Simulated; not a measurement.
# Simulated STM of Pd(111)-(2x2)-Ag, hcp site, part 2 of 3

Aim: Tersoff-Hamann images and vacuum spectra of Pd(111)-(2x2)-Ag, hcp site.

Plane-wave DFT, PBE, built-in PAW (the session's first sound run).

So far, work function, upper face (eV): step 2 (relaxation) 3.89.

### 3. Band densities for the images

This step: plane-wave DFT, PBE, built-in PAW; Tersoff-Hamann images.

In the Tersoff-Hamann model the current follows the density of the states between the Fermi level and the bias, at the tip's place. That density is a faint tail, so the mesh is dense, empty bands are added and converged tightly, and narrow windows give the spectrum.

Contents of input.yaml:

```yaml
crystal:
  lattice:
    - [5.5012907576, 0.0, 0.0]
    - [2.7506453788, 4.7642575497, 0.0]
    - [0.0, 0.0, 26.1597031024]
  atoms:
    - { symbol: Pd, position: [0.0, 0.0, 0.3249272351] }
    - { symbol: Pd, position: [0.0, 0.5, 0.3249272351] }
    - { symbol: Pd, position: [0.5, 0.0, 0.3249272351] }
    - { symbol: Pd, position: [0.5, 0.5, 0.3249272351] }
    - { symbol: Pd, position: [0.1666666667, 0.1666666667, 0.4107803711] }
    - { symbol: Pd, position: [0.1666666667, 0.6666666667, 0.4107803711] }
    - { symbol: Pd, position: [0.6666666667, 0.1666666667, 0.4107803711] }
    - { symbol: Pd, position: [0.6666666667, 0.6666666667, 0.4107803711] }
    - { symbol: Pd, position: [0.3333333333, 0.3333333333, 0.4986382454] }
    - { symbol: Pd, position: [0.3327784414, 0.8336107793, 0.4987530603] }
    - { symbol: Pd, position: [0.8336107793, 0.3327784414, 0.4987530603] }
    - { symbol: Pd, position: [0.8336107793, 0.8336107793, 0.4987530603] }
    - { symbol: Pd, position: [0.0, 0.0, 0.5883379256] }
    - { symbol: Pd, position: [-0.0044944185, 0.5022472093, 0.5866923001] }
    - { symbol: Pd, position: [0.5022472093, -0.0044944185, 0.5866923001] }
    - { symbol: Pd, position: [0.5022472093, 0.5022472093, 0.5866923001] }
    - { symbol: Ag, position: [0.3333333333, 0.3333333333, 0.6704290225] }
kpoints:
  mp_grid: { grid: [12, 12, 1] }
hamiltonian:
  xc: pbe
scf:
  occupations: { method: fermi_dirac, width: 0.05 }
  convergence: { dr2_threshold: 1.0e-09 }
  n_extra_bands: 33
efield:
  axis: 3
  dipole_correction: true
  ramp_position: 0.97
  ramp_width: 0.06
output:
  band_densities:
    - { e_range: [-0.1, 0] }
    - { e_range: [-0.5, 0] }
    - { e_range: [-1.0, 0] }
    - { e_range: [0, 0.1] }
    - { e_range: [0, 0.5] }
    - { e_range: [0, 1.0] }
    - { e_range: [-2.0, -1.8] }
    - { e_range: [-1.8, -1.6] }
    - { e_range: [-1.6, -1.4] }
    - { e_range: [-1.4, -1.2] }
    - { e_range: [-1.2, -1.0] }
    - { e_range: [-1.0, -0.8] }
    - { e_range: [-0.8, -0.6] }
    - { e_range: [-0.6, -0.4] }
    - { e_range: [-0.4, -0.2] }
    - { e_range: [-0.2, 0.0] }
    - { e_range: [0.0, 0.2] }
    - { e_range: [0.2, 0.4] }
    - { e_range: [0.4, 0.6] }
    - { e_range: [0.6, 0.8] }
    - { e_range: [0.8, 1.0] }
    - { e_range: [1.0, 1.2] }
    - { e_range: [1.2, 1.4] }
    - { e_range: [1.4, 1.6] }
    - { e_range: [1.6, 1.8] }
    - { e_range: [1.8, 2.0] }
  band_residual_tolerance: 0.0001
  dos: { projected: true, e_range: [-5, 4] }
  write_potential: true
  write_density: true
  volumetric_format: npy
```

Run with:

```
> dft run input.yaml --threads 4 --pin off --max-ram 12288MiB --backend cpu --events-out ev --progress --plain --runs-dir out
```

Numbers of over 12 decimals in the logs are rounded to 6 here.

Log:

```text
[...]
Crystal: 17 atoms, lattice volume = 685.634 Å³
Basis set: ecut = 420 eV, 13365 PW (Γ)
Bands: 187, of which v1, the nominal top of the filled ones, is band 154 counted from 1 (153 counted from 0)
Symmetry: 6 space group operations
[...]
k-points: 19 of 144 (time reversal used)
[...]
SCF iter   1: F=—  HF=-119151.725896 eV  |F-HF|=—  |Δ(HF+E_count)|=         —  Δρ=1.02e-2  dr2=5.31e0  ethr=1.77e-3  p=0.235 e·Å  D=6.19e-2 V/Å  ΔV_dip=-1.62 eV  dr2_dipole=6.53e-3  V_vac-E_F(+/−)=3.30/4.92 eV  ⟨swp⟩=7.5  Hψ=14876  notcnv=0  defer=191
[...]
SCF iter  16: F=-119151.581648 eV  HF=-119151.581648 eV  |F-HF|=1.46e-10  |Δ(HF+E_count)|=  2.47e-10  Δρ=1.31e-7  dr2=2.67e-10  ethr=1.00e-12  p=0.201 e·Å  D=5.29e-2 V/Å  ΔV_dip=-1.39 eV  dr2_dipole=3.45e-14  V_vac-E_F(+/−)=3.88/5.26 eV  ⟨swp⟩=18.7  Hψ=13328  notcnv=0
SCF 1 converged in 16 iterations: F = -119151.581648 eV  dr2 = 2.67e-10
[...]
SCF converged after 16 iterations
Free energy (F): -119151.581648 eV
[...]
Internal energy: -119151.286326 eV  (E = F + TS)
E sigma→0 (E₀):  -119151.433987 eV
Entropy (-TS):   -0.295322 eV (-17.372 meV/atom)
Fermi energy:    4.337202 eV
Dipole field:    D = 0.052948 V/Å  (p = 0.200621 e·Å, saw-weighted, corrected)
Work function:   Φ+ = 3.8756 eV   Φ− = 5.2607 eV
[...]
--- Band table (eV; the first three rows and the last of 19) ---
  k-point 0: bands = [... 150 lower, 4.5054, 4.6337, 4.6549, 4.6549, 4.6814, 4.6837, 4.6837, 5.3095, ... 29 higher]
  k-point 1: bands = [... 150 lower, 4.4631, 4.5486, 4.5639, 4.5958, 4.6047, 4.6068, 4.6321, 5.5175, ... 29 higher]
  k-point 2: bands = [... 150 lower, 4.3762, 4.3790, 4.4448, 4.4995, 4.5252, 4.5277, 4.6183, 5.1201, ... 29 higher]
  k-point 18: bands = [... 150 lower, 4.1097, 4.1138, 4.1164, 4.1187, 4.1692, 4.1735, 4.1747, 4.2355, ... 29 higher]
--- Band densities, each state counted as filled ---
  window                                       electrons  max residual (eV)  cut levels
  e_range: [-0.1, 0]                            4.222222             2.6e-6           0
  e_range: [-0.5, 0]                           21.125000             2.6e-6           0
  e_range: [-1, 0]                             38.916667             2.6e-6           0
  e_range: [0, 0.1]                             2.708333             6.6e-6           0
  e_range: [0, 0.5]                             8.041667             1.0e-5           0
  e_range: [0, 1]                              10.125000             3.1e-5           0
  e_range: [-2, -1.8]                           6.583333             1.1e-6           0
  e_range: [-1.8, -1.6]                         6.222222             1.1e-6           0
  e_range: [-1.6, -1.4]                         7.138889             1.1e-6           0
  e_range: [-1.4, -1.2]                         5.402778             1.1e-6           0
  e_range: [-1.2, -1]                           6.013889             1.1e-6           0
  e_range: [-1, -0.8]                           8.194444             9.6e-7           0
  e_range: [-0.8, -0.6]                         7.180556             1.0e-6           0
  e_range: [-0.6, -0.4]                         6.097222             1.0e-6           0
  e_range: [-0.4, -0.2]                         7.777778             2.0e-6           0
  e_range: [-0.2, 0]                            9.666667             2.6e-6           0
  e_range: [0, 0.2]                             5.583333             6.9e-6           0
  e_range: [0.2, 0.4]                           1.875000             6.3e-6           0
  e_range: [0.4, 0.6]                           0.833333             3.1e-5           0
  e_range: [0.6, 0.8]                           0.902778             3.1e-5           0
  e_range: [0.8, 1]                             0.930556             2.2e-5           0
  e_range: [1, 1.2]                             0.833333             2.5e-5           0
  e_range: [1.2, 1.4]                           0.888889             2.2e-5           0
  e_range: [1.4, 1.6]                           1.000000             2.6e-5           0
  e_range: [1.6, 1.8]                           1.041667             1.0e-5           0
  e_range: [1.8, 2]                             0.875000             1.1e-5           0
```

Elapsed: 1.9 min, on 4 threads of Arm Neoverse V2, shared host; peak memory 4 GiB; 7.3 min of CPU time.

Numbers from this step:

```
energy at zero smearing        : -119151.4340 eV
work function, upper face      : 3.876 eV
work function, lower face      : 5.261 eV
dipole along the normal        : 0.2006 e·Å
decay constant at -0.1 V       : 1.021 Å⁻¹
decay constant at -0.5 V       : 1.067 Å⁻¹
decay constant at -1 V         : 1.103 Å⁻¹
decay constant at +0.1 V       : 1.079 Å⁻¹
decay constant at +0.5 V       : 1.025 Å⁻¹
decay constant at +1 V         : 0.9804 Å⁻¹
step between the vacuum levels : -1.385 eV
```

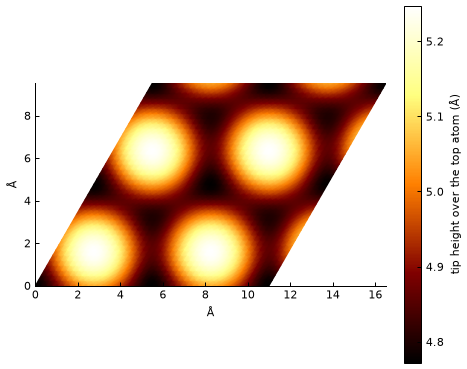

Tip height over the top atom over a1 and a2. Constant current at the density 2.154e-07 e/Å^3, sample bias +0.1 V. The cell is repeated, with its origin at the lower left corner.

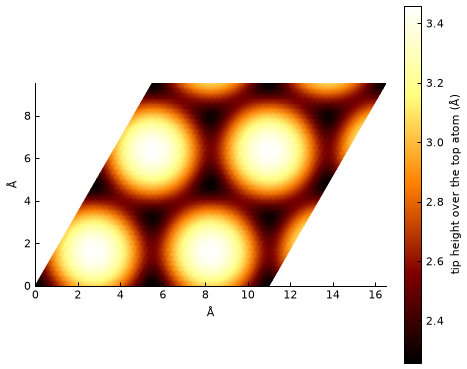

Tip height over the top atom over a1 and a2. Constant current at the density 1.211e-04 e/Å^3, sample bias +0.5 V. The cell is repeated, with its origin at the lower left corner.

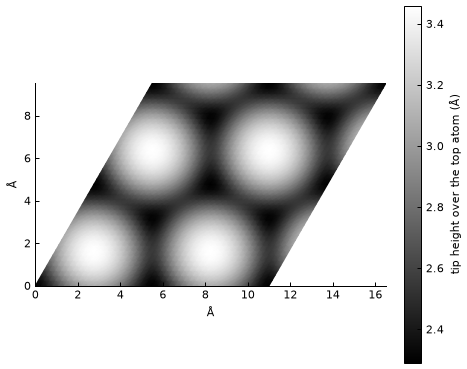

Tip height over the top atom over a1 and a2. Constant current at the density 2.838e-04 e/Å^3, sample bias +1 V. The cell is repeated, with its origin at the lower left corner.

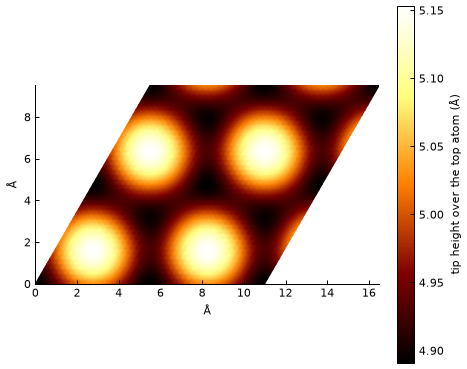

Tip height over the top atom over a1 and a2. Constant current at the density 2.005e-07 e/Å^3, sample bias -0.1 V. The cell is repeated, with its origin at the lower left corner.

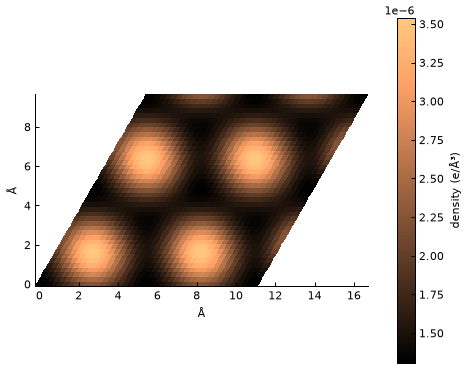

Density over a1 and a2. Constant height 5 Å over the top atom, sample bias +0.5 V. The cell is repeated, with its origin at the lower left corner.

The local density of states 4 A over the top atom by energy, zero at the Fermi level; values in e/(Å³ eV):

| energy (eV) | mean over the cell | over Ag (atom 17) | over Pd (atom 13) |
| --- | --- | --- | --- |
| -1.90 | 1.9e-6 | 4.0e-6 | 9.7e-7 |
| -1.70 | 3.4e-6 | 7.1e-6 | 1.9e-6 |
| -1.50 | 2.5e-6 | 4.9e-6 | 1.6e-6 |
| -1.30 | 3.0e-6 | 5.6e-6 | 1.9e-6 |
| -1.10 | 4.8e-6 | 1.0e-5 | 2.6e-6 |
| -0.90 | 5.0e-6 | 1.1e-5 | 2.5e-6 |
| -0.70 | 3.6e-6 | 7.2e-6 | 2.1e-6 |
| -0.50 | 5.5e-6 | 1.1e-5 | 3.4e-6 |
| -0.30 | 9.4e-6 | 1.8e-5 | 5.8e-6 |
| -0.10 | 1.4e-5 | 2.5e-5 | 9.4e-6 |
| -0.05 | 1.6e-5 | 2.7e-5 | 1.1e-5 |
| 0.05 | 1.9e-5 | 4.2e-5 | 9.9e-6 |
| 0.10 | 1.8e-5 | 4.0e-5 | 9.1e-6 |
| 0.30 | 3.2e-5 | 7.2e-5 | 1.6e-5 |
| 0.50 | 3.3e-5 | 7.0e-5 | 1.8e-5 |
| 0.70 | 4.1e-5 | 8.2e-5 | 2.4e-5 |
| 0.90 | 8.0e-5 | 1.7e-4 | 4.5e-5 |
| 1.10 | 7.8e-5 | 1.9e-4 | 3.4e-5 |
| 1.30 | 4.4e-5 | 1.0e-4 | 2.0e-5 |
| 1.50 | 1.2e-4 | 2.0e-4 | 8.3e-5 |
| 1.70 | 2.2e-4 | 5.6e-4 | 8.2e-5 |
| 1.90 | 1.9e-4 | 3.0e-4 | 1.4e-4 |

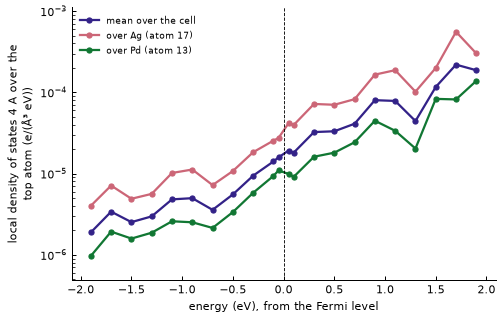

Local density of states 4 A over the top atom, plotted against energy.

States from -0.5 to 0 eV. Table of planar mean of the window's density by height over the top atom:

| height over the top atom (Å) | planar mean of the window's density (e/Å³) |
| --- | --- |
| 1.50 | 8.8e-4 |
| 1.75 | 5.4e-4 |
| 2.00 | 3.3e-4 |
| 2.25 | 2.0e-4 |
| 2.50 | 1.2e-4 |
| 2.75 | 7.2e-5 |
| 3.00 | 4.3e-5 |
| 3.25 | 2.5e-5 |
| 3.50 | 1.5e-5 |
| 3.75 | 8.8e-6 |
| 4.00 | 5.1e-6 |
| 4.25 | 3.0e-6 |
| 4.50 | 1.8e-6 |
| 4.75 | 1.0e-6 |
| 5.00 | 6.0e-7 |
| 5.25 | 3.5e-7 |
| 5.50 | 2.0e-7 |
| 5.75 | 1.2e-7 |
| 6.00 | 7.0e-8 |
| 6.25 | 4.1e-8 |
| 6.50 | 2.4e-8 |
| 6.75 | 1.4e-8 |
| 7.00 | 8.2e-9 |

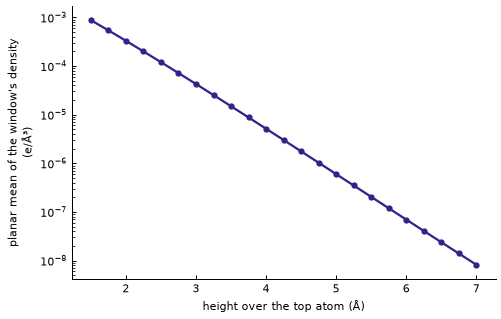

Planar mean of the window's density against height over the top atom.

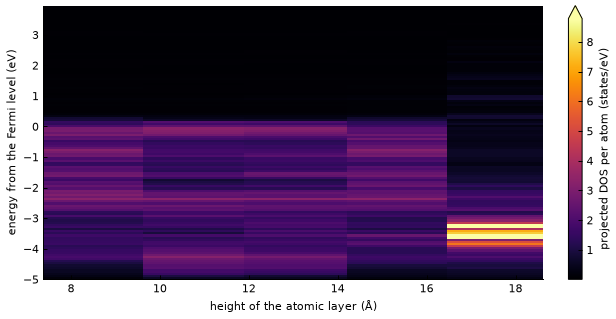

Projected DOS per atom over height of the atomic layer and energy from the Fermi level. Layers: Pd4 Pd4 Pd4 Pd4 Ag from below.

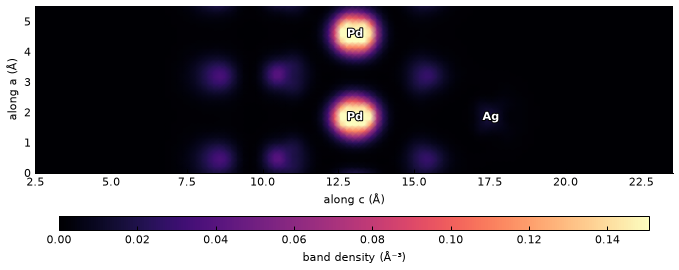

Band density in the ca plane at fractional y = 0.333, with atoms of Pd and Ag within 0.2 Å of it. The far vacuum is left out of the map.

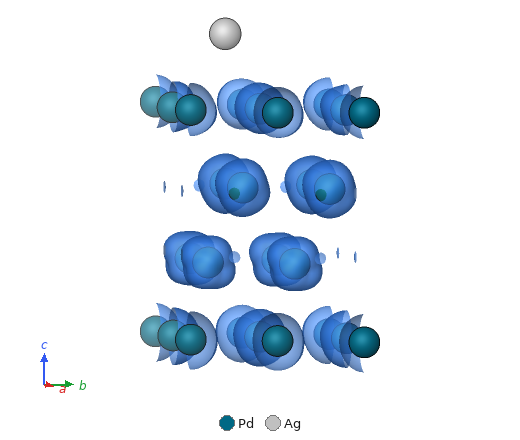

Surface of band density = 0.033 Å⁻³, which holds about 70 % of the integral of its size.

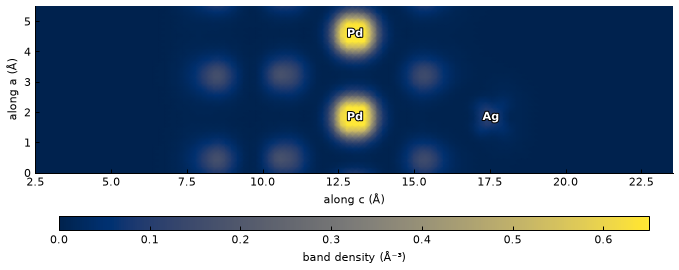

Band density in the ca plane at fractional y = 0.333, with atoms of Pd and Ag within 0.2 Å of it. The far vacuum is left out of the map.

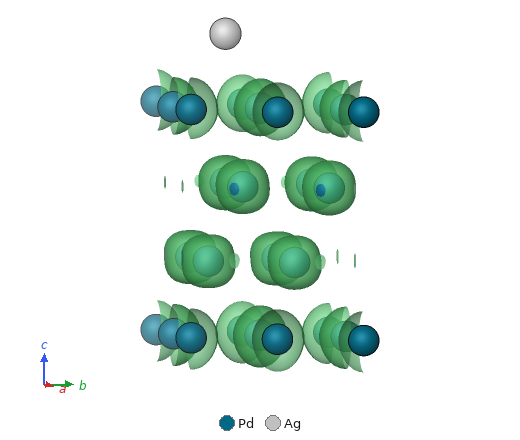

Surface of band density = 0.15 Å⁻³, which holds about 70 % of the integral of its size.

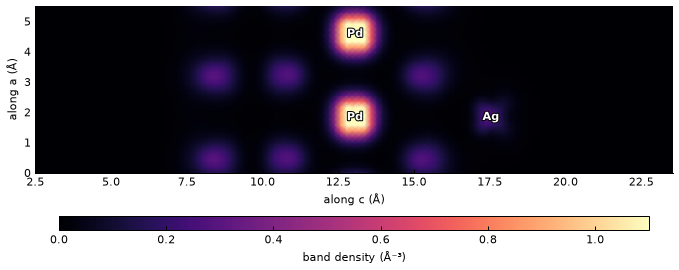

Band density in the ca plane at fractional y = 0.333, with atoms of Pd and Ag within 0.2 Å of it. The far vacuum is left out of the map.

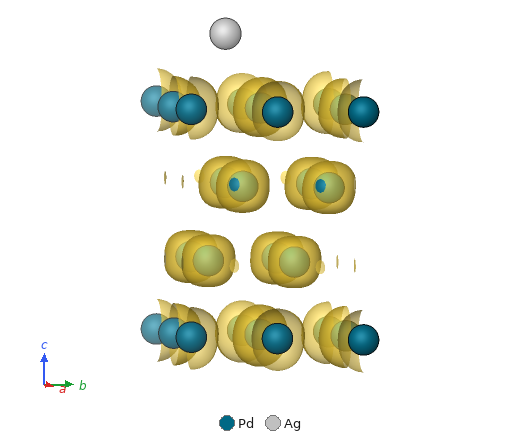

Surface of band density = 0.25 Å⁻³, which holds about 70 % of the integral of its size.

By hand: a state at energy E under a flat barrier decays with κ = 0.512 √(barrier in eV) Å⁻¹. For the window at +0.1 V the mean barrier is 3.88 − (+0.05) = 3.83 eV, so κ = 1.00 Å⁻¹ for states at the zone centre; the fit gives 1.08 Å⁻¹. It is larger, as for states with momentum along the surface, which decay faster.

Over the biases and setpoints the corrugation runs from 0.26 to 1.2 Å.

### 4. A changed input

A run with a changed input: it repeats the earlier run that gave the images with kpoints.mp_grid.grid from [12, 12, 1] to [3, 3, 1]; its output block differs too.

input.yaml, the sections that differ from step 3:

```yaml
kpoints:
  mp_grid: { grid: [3, 3, 1] }
output:
  band_densities: [{ e_range: [-0.5, 0] }, { e_range: [0, 0.5] }]
  write_potential: true
  write_density: true
  volumetric_format: npy
# crystal, hamiltonian, scf, efield: as in step 3
```

Log:

```text
[...]
Crystal: 17 atoms, lattice volume = 685.634 Å³
Basis set: ecut = 420 eV, 13365 PW (Γ)
Bands: 187, of which v1, the nominal top of the filled ones, is band 154 counted from 1 (153 counted from 0)
Symmetry: 6 space group operations
[...]
k-points: 3 of 9 (time reversal used)
[...]
SCF iter   1: F=—  HF=-119151.648941 eV  |F-HF|=—  |Δ(HF+E_count)|=         —  Δρ=1.18e-2  dr2=7.32e0  ethr=1.77e-3  p=0.235 e·Å  D=6.19e-2 V/Å  ΔV_dip=-1.62 eV  dr2_dipole=1.44e-1  V_vac-E_F(+/−)=3.35/4.97 eV  ⟨swp⟩=7.0  Hψ=2261  notcnv=0  defer=39
[...]
SCF iter  17: F=-119151.389743 eV  HF=-119151.389743 eV  |F-HF|=2.18e-10  |Δ(HF+E_count)|=  5.82e-11  Δρ=1.69e-7  dr2=4.81e-10  ethr=1.00e-12  p=0.183 e·Å  D=4.83e-2 V/Å  ΔV_dip=-1.26 eV  dr2_dipole=5.01e-14  V_vac-E_F(+/−)=4.08/5.35 eV  ⟨swp⟩=2.0  Hψ=813  notcnv=0
SCF 1 converged in 17 iterations: F = -119151.389743 eV  dr2 = 4.81e-10
[...]
SCF converged after 17 iterations
Free energy (F): -119151.389743 eV
[...]
Internal energy: -119151.015236 eV  (E = F + TS)
E sigma→0 (E₀):  -119151.202490 eV
Entropy (-TS):   -0.374507 eV (-22.030 meV/atom)
Fermi energy:    4.207268 eV
Dipole field:    D = 0.048301 V/Å  (p = 0.183015 e·Å, saw-weighted, corrected)
Work function:   Φ+ = 4.0834 eV   Φ− = 5.3469 eV
[...]
--- Band table (eV) ---
  k-point 0: bands = [... 150 lower, 4.3754, 4.6038, 4.6236, 4.6236, 4.6304, 4.6376, 4.6376, 5.2632, ... 29 higher]
  k-point 1: bands = [... 150 lower, 4.0422, 4.1689, 4.1835, 4.2100, 4.2213, 4.2250, 4.4023, 4.4034, ... 29 higher]
  k-point 2: bands = [... 150 lower, 3.9938, 4.0050, 4.0061, 4.0497, 4.0834, 4.0915, 4.0931, 4.1942, ... 29 higher]
--- Band densities, each state counted as filled ---
  window                                       electrons  max residual (eV)  cut levels
  e_range: [-0.5, 0]                           21.111111             3.3e-6           0
  e_range: [0, 0.5]                             9.777778             7.8e-6           0
```

Elapsed: 16 s, on 4 threads; peak memory 1.8 GiB; 62 s of CPU time.

| quantity | this run | earlier run | difference |
| --- | --- | --- | --- |
| work function, upper face (eV) | 4.083 | 3.876 | 0.21 |
| work function, lower face (eV) | 5.347 | 5.261 | 0.086 |
| dipole along the normal (e·Å) | 0.1830 | 0.2006 | -0.018 |
| decay constant at -0.5 V (Å⁻¹) | 1.097 | 1.067 | 0.030 |
| corrugation at -0.5 V, setpoint from 3 Å (Å) | 0.8742 | 0.8705 | 0.0036 |
| decay constant at +0.5 V (Å⁻¹) | 1.109 | 1.025 | 0.084 |
| corrugation at +0.5 V, setpoint from 3 Å (Å) | 0.7666 | 1.203 | -0.44 |

What moves beyond 0.01 in its unit (for the dipole 0.5 % and 5e-5 e·Å, for corrugations under 0.1 Å a tenth of their size): corrugation at +0.5 V, setpoint from 3 Å (-0.436 Å), work function, upper face (+0.208 eV), dipole along the normal (-0.0176 e·Å), work function, lower face (+0.0862 eV) and decay constant at +0.5 V (+0.0843 Å⁻¹), among others.

The change shows in the results, which are not taken further.

[end of part 2 of 3]

[Logs are printed without paths, hosts, clocks, repeated set-up lines and the standing remarks that a program may print on its own settings, such as how far it seeks lower states.]

[Hosts, paths, dates, database ids (printed as entryN), source tags and the programs' standing remarks are cut or masked in the printed files.]
